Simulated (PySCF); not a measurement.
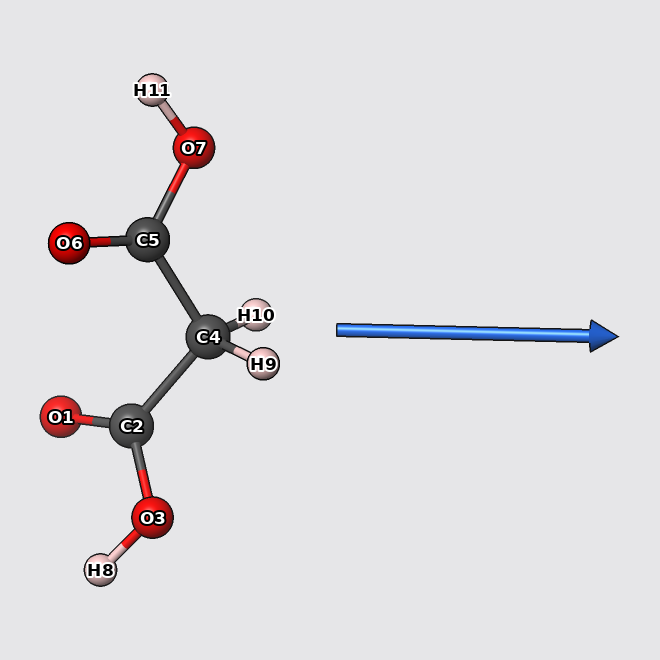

The arrow beside the molecule shows the direction of the dipole moment, from the negative to the positive end (its length means nothing). The computed structure is the end point of a PBE0-D3(BJ)/def2-SVP optimisation. No frequency run is at hand to confirm it as a minimum. Properties computed with B3LYP/cc-pVTZ, gas phase (PySCF 2.14.0).

**How large is the dipole moment?**

2.31 D; it points from the side of O1 to the side of H9 (the outermost atoms at the two ends).

Time and hardware: the B3LYP/cc-pVTZ indirect spin-spin coupling run behind this (11 atoms in its input) needed 24 s (wall time) on one thread (processor not recorded).
